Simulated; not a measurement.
# Al2SSe 3 layers, AB: dipole of the cell against applied field, fitted and tested on a withheld row

System: Al2SSe 3 layers, AB, 3 Se, 6 Al and 3 S in the cell. Cell as run: a = 3.639, b = 3.639, c = 38.830 Å, angles 90.0, 90.0, 120.0°, 12 atoms. From the study “3-layer Al2SSe (AB) in a perpendicular field”.

Method: plane-wave DFT, PBE-D3(BJ), built-in PAW; response to a field along the normal, atoms held. The program's warnings: xc potential rough in thin density. Semilocal functionals give gaps that are too small, and excitons are not included. The field series itself is without spin-orbit coupling.

The table, with one value held back:

```
applied field (V/Å)  dipole of the cell (e·Å)
              -0.25                   -0.3213
              -0.03                   -0.0491
                  0                   -0.0120
               0.03                    0.0251
               0.15                         ?
               0.25                    0.2975
```

**Question.** What dipole of the cell should the row at applied field = 0.15 V/Å hold? Fit a suitable law to the other rows.

**Law.** In a weak field the induced dipole is proportional to the field, so the points should lie on a straight line whose intercept is the permanent dipole. In symbols, p = c0 + c1 F, with dipole of the cell in e·Å.

**Fit.** Least squares on 5 rows: the means are 0 for F and -0.01196 for the value; the sums about the means are Sxx = 0.1268 and Sxy = 0.156926. So c1 = Sxy/Sxx = 1.23759 and c0 = -0.01196 − c1 × 0 = -0.01196.

```
applied field (V/Å)  computed       fit  computed − fit
              -0.25   -0.3213  -0.32136         0.00006
              -0.03   -0.0491  -0.04909        -0.00001
                  0   -0.0120  -0.01196        -0.00004
               0.03    0.0251   0.02517        -0.00007
               0.25    0.2975   0.29744         0.00006
```

The slope, 1.24 e Å²/V, is the response of the cell; times 14.40 eV Å it is a polarisability volume α of 17.8 Å³. Over the cell's area of 11.47 Å², 4πα/A = 19.5 Å, which in a slab model is d (1 − 1/ε).

**Prediction.** At applied field = 0.15 V/Å the law predicts 0.17368 e·Å. The computed value is 0.1736 e·Å, 0.00008 below the prediction (under 0.1 % of it). The row lies between fitted rows, so this is an interpolation. The miss is 1.5 times the rms residual of the fit, 0.00005.

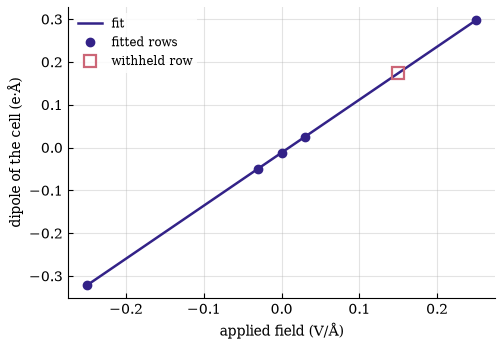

The rows, the fitted law and the withheld row.

Wall times in the study that this comes from, which may hold more runs than are used here (PBE-D3(BJ), Al2SeS, 12 atoms, k-mesh 18×18×1, cutoff 420 eV), all on 4 threads of Arm Neoverse V2, shared host:

| run | runs | wall time |
| --- | --- | --- |
| SCF, bands and DOS | 2 | 84 to 90 s each |
| SCF and bands | 4 | 50 to 51 s each |

[Logs are printed without paths, hosts, clocks, repeated set-up lines and the standing remarks that a program may print on its own settings, such as how far it seeks lower states.]

[Hosts, paths, dates, database ids (printed as entryN), source tags and the programs' standing remarks are cut or masked in the printed files.]

[Maps of the electrostatic potential energy from the program leave out the sawtooth potential of an applied field or a dipole correction, so their vacuum need not be flat; planar profiles and work functions include it.]
